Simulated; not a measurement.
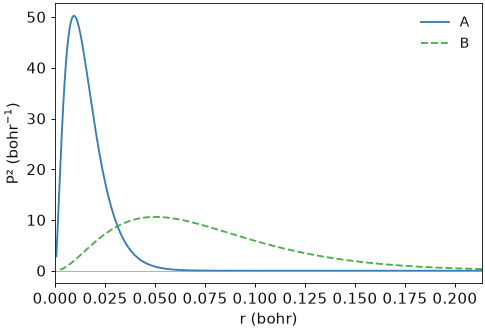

Two nuclei with the same 4 electrons, [He] 2s2, were computed: Ca¹⁶⁺; Po⁸⁰⁺. Level of theory: scalar-relativistic Kohn-Sham, PBE, spin-polarised, spherical densities, point nucleus. Computed with the in-house radial solver.

The plot shows P² of the 1s up orbital in both runs (large components where relativistic).

**Which curve belongs to which run?**

A is Po⁸⁰⁺ (⟨r⟩ = 0.0155 bohr, eigenvalue −103.9 keV); B is Ca¹⁶⁺ (⟨r⟩ = 0.0763 bohr, eigenvalue −4801 eV). The larger nuclear charge pulls the orbital in.

Two timed runs behind this needed 0.07 s of wall time each, on one thread (processor not recorded).
